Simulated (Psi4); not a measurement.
**SiCNCl2 (SMILES N#C[Si](Cl)Cl) at UHF/3-21G**

Aim: the vertical doublet–quartet gap of SiCNCl2 at UHF/3-21G, from 2 runs. Input form: a Python script.

The results are computed with Psi4 1.11.

2 further runs of the same task are left out: 2 that didn't finish. Runs told in other sessions of the task aren't counted.

## (1) The molecule

SiCNCl2 has 5 atoms, charge 0, and is taken as a doublet. SMILES: `N#C[Si](Cl)Cl`. Geometry: relaxed at PBE0-D4/def2-TZVP.

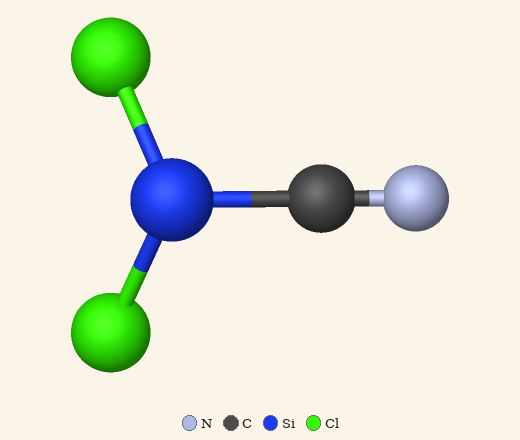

Viewed from a chosen angle; nitrogen light blue, carbon dark grey, silicon blue, chlorine green.

## (2) A single-point energy at UHF/3-21G

ccl2nsi.py reads:

```python
import psi4

psi4.set_memory('2200 MB')
psi4.set_num_threads(1)
psi4.core.set_output_file('output.dat', False)

m = psi4.geometry("""
0 2
N      1.201600    -1.321300     1.493500
C      0.679800    -0.711000     0.665600
Si    -0.019800     0.182100    -0.779800
Cl    -1.952900    -0.397300    -0.997900
Cl     0.141100     2.173800    -0.422800
symmetry c1
""")

psi4.set_options({
    'basis': '3-21G',
    'reference': 'uhf',
    'puream': True,
    'e_convergence': 1e-09,
    'd_convergence': 1e-08,
    'scf_type': 'pk',
    'maxiter': 100,
})

energy_value, wavefunction = psi4.energy('hf', return_wfn=True)
psi4.oeprop(wavefunction, 'QUADRUPOLE', 'MULLIKEN_CHARGES', 'LOWDIN_CHARGES', title='HF')
print('E =', round(energy_value, 9))
```

Command:

```console
$ python ccl2nsi.py
```

output.dat:

```text
[...]
  Running in c1 symmetry.
[...]
  Nuclear repulsion =  295.386725315522369
[...]
  Multiplicity = 2
[...]
  Nalpha       = 31
  Nbeta        = 30
[...]
    Number of basis functions: 57
[...]
   @UHF iter   1: -1293.72703546288244   -5.46687e-01   6.42047e-03 DIIS/ADIIS
[...]
   @UHF iter  21: -1293.83318545053248   -1.04592e-11   9.20177e-09 DIIS
[...]
   @S^2 Observed:                8.046293795E-01
[...]
    Orbital Energies [Eh]
    ---------------------
    Alpha Occupied:
       1A   -104.146890     2A   -104.146777     3A    -68.465896
       4A    -15.567143     5A    -11.243501     6A    -10.543669
       7A    -10.543276     8A     -8.007610     9A     -8.007491
      10A     -8.002642    11A     -8.002639    12A     -8.001839
      13A     -8.001742    14A     -6.272298    15A     -4.370888
      16A     -4.365678    17A     -4.363316    18A     -1.295085
      19A     -1.186712    20A     -1.149449    21A     -0.835030
      22A     -0.663266    23A     -0.597784    24A     -0.594794
      25A     -0.576814    26A     -0.533209    27A     -0.531556
      28A     -0.511846    29A     -0.509726    30A     -0.498069
      31A     -0.400284
[...]
  @UHF Final Energy: -1293.83318545053248
   => Energetics <=
    Nuclear Repulsion Energy =            295.3867253155223693
    One-Electron Energy =               -2375.2481675873041240
    Two-Electron Energy =                 786.0282568212494425
    Total Energy =                      -1293.8331854505324827
  UHF NO Occupations:
  HONO-2 :   29  A 1.9921829
  HONO-1 :   30  A 1.9821220
  HONO-0 :   31  A 1.0000000
  LUNO+0 :   32  A 0.0178780
  LUNO+1 :   33  A 0.0078171
[...]
 Multipole Moments:
 ------------------------------------------------------------------------------------
     Multipole            Electronic (a.u.)      Nuclear  (a.u.)        Total (a.u.)
 ------------------------------------------------------------------------------------
 L = 1.  Multiply by 2.5417464519 to convert [e a0] to [Debye]
 Dipole X            :         -0.8125017            1.0854580            0.2729563
 Dipole Y            :          1.0038960           -1.0308961           -0.0270001
 Dipole Z            :         -1.5294173            0.6563652           -0.8730521
 Magnitude           :                                                    0.9151252
 L = 2.  Multiply by 1.3450342976 to convert [e a0^2] to [Debye ang]
 Quadrupole XX       :       -299.3331430          258.5447193          -40.7884237
 Quadrupole XY       :        -36.2618243           36.4113126            0.1494883
[...]
  Mulliken Charges: (a.u.)
   Center  Symbol    Alpha    Beta     Spin     Total
       1     N     3.89099  3.47032  0.42067 -0.36131
       2     C     2.89224  3.29976 -0.40752 -0.19199
       3    SI     6.78837  5.87940  0.90897  1.33223
       4    CL     8.71420  8.67526  0.03894 -0.38946
       5    CL     8.71420  8.67526  0.03894 -0.38947
   Total alpha = 31.00000, Total beta = 30.00000, Total charge =  0.00000
  Lowdin Charges: (a.u.)
   Center  Symbol    Alpha    Beta     Spin     Total
       1     N     3.65652  3.30122  0.35530  0.04227
[...]
```

On the terminal:

```text
E = -1293.833185451
```

It took 2.7 s on 1 thread of Intel Xeon Platinum 8375C at 2.90GHz (Ice Lake), shared host; peak memory 0.2 GiB.

## (3) The quartet at the same level

ccl2nsi.xyz reads:

```xyz
5
CCl2NSi
N      1.201600    -1.321300     1.493500
C      0.679800    -0.711000     0.665600
Si    -0.019800     0.182100    -0.779800
Cl    -1.952900    -0.397300    -0.997900
Cl     0.141100     2.173800    -0.422800
```

run.py reads:

```python
import psi4

psi4.set_memory('2200 MB')
psi4.set_num_threads(1)
psi4.core.set_output_file('output.dat', False)

with open('ccl2nsi.xyz') as f:
    atoms = ''.join(f.readlines()[2:])
molecule = psi4.geometry('0 4\n' + atoms + 'symmetry c1')

psi4.set_options({
    'basis': '3-21G',
    'reference': 'uhf',
    'puream': True,
    'e_convergence': 1e-09,
    'd_convergence': 1e-08,
    'scf_type': 'pk',
    'maxiter': 100,
})

e_tot, wfn = psi4.energy('scf', molecule=molecule, return_wfn=True)
psi4.oeprop(wfn, 'MAYER_INDICES', 'QUADRUPOLE', 'LOWDIN_CHARGES', title='SCF')
print(f'total energy {e_tot:.8f} hartree = {e_tot * 27.211386:.5f} eV')
```

Command:

```console
$ python run.py
```

output.dat:

```text
[...]
  Running in c1 symmetry.
[...]
  Nuclear repulsion =  295.386725315522369
[...]
  Multiplicity = 4
[...]
  Nalpha       = 32
  Nbeta        = 29
[...]
    Number of basis functions: 57
[...]
   @UHF iter   1: -1293.41375683103820   -2.33409e-01   6.23797e-03 DIIS/ADIIS
[...]
   @UHF iter  23: -1293.61141979792592   -3.63798e-12   7.71564e-09 DIIS
[...]
   @S^2 Observed:                3.884143770E+00
[...]
    Orbital Energies [Eh]
    ---------------------
    Alpha Occupied:
       1A   -104.121051     2A   -104.120938     3A    -68.443414
       4A    -15.646173     5A    -11.263269     6A    -10.518293
       7A    -10.517900     8A     -7.982720     9A     -7.982600
      10A     -7.977296    11A     -7.977253    12A     -7.976587
      13A     -7.976443    14A     -6.247405    15A     -4.346374
      16A     -4.341693    17A     -4.338345    18A     -1.367449
      19A     -1.164743    20A     -1.127853    21A     -0.877282
      22A     -0.786205    23A     -0.685550    24A     -0.630244
      25A     -0.628795    26A     -0.572217    27A     -0.543225
      28A     -0.500731    29A     -0.497207    30A     -0.476896
      31A     -0.385635    32A     -0.265685
[...]
  @UHF Final Energy: -1293.61141979792592
   => Energetics <=
    Nuclear Repulsion Energy =            295.3867253155223693
    One-Electron Energy =               -2375.7254807175495444
    Two-Electron Energy =                 786.7273356041014267
    Total Energy =                      -1293.6114197979259188
  UHF NO Occupations:
  HONO-2 :   30  A 1.0000000
  HONO-1 :   31  A 1.0000000
  HONO-0 :   32  A 1.0000000
  LUNO+0 :   33  A 0.0626765
  LUNO+1 :   34  A 0.0043501
[...]
 Multipole Moments:
 ------------------------------------------------------------------------------------
     Multipole            Electronic (a.u.)      Nuclear  (a.u.)        Total (a.u.)
 ------------------------------------------------------------------------------------
 L = 1.  Multiply by 2.5417464519 to convert [e a0] to [Debye]
 Dipole X            :         -0.1984175            1.0854580            0.8870405
 Dipole Y            :          0.2716100           -1.0308961           -0.7592861
 Dipole Z            :         -0.4915684            0.6563652            0.1647968
 Magnitude           :                                                    1.1792007
 L = 2.  Multiply by 1.3450342976 to convert [e a0^2] to [Debye ang]
 Quadrupole XX       :       -297.9428589          258.5447193          -39.3981396
 Quadrupole XY       :        -39.9717424           36.4113126           -3.5604298
[...]
```

On the terminal:

```text
total energy -1293.61141980 hartree = -35200.95968 eV
```

It took 2.8 s on 1 thread of Intel Xeon Platinum 8375C at 2.90GHz (Ice Lake), shared host; peak memory 0.2 GiB.

## (4) Outcome

At UHF/3-21G:

```
                                        quantity           value
                           doublet: total energy  -1293.83319 Eh
                          doublet: dipole moment          2.33 D
     doublet: HOMO energy (highest over α and β)       -10.89 eV
      doublet: LUMO energy (lowest over α and β)        -0.80 eV
                                   doublet: ⟨S²⟩           0.805
                           quartet: total energy  -1293.61142 Eh
                          quartet: dipole moment          3.00 D
     quartet: HOMO energy (highest over α and β)        -7.23 eV
      quartet: LUMO energy (lowest over α and β)        -1.11 eV
                                   quartet: ⟨S²⟩           3.884
vertical energy of the quartet above the doublet        6.035 eV
```

At this shape the quartet lies 6.03 eV (139 kcal/mol) above the doublet. ⟨S²⟩ (quartet) is 3.88 where a pure quartet has 3.75: the reference is spin-contaminated.
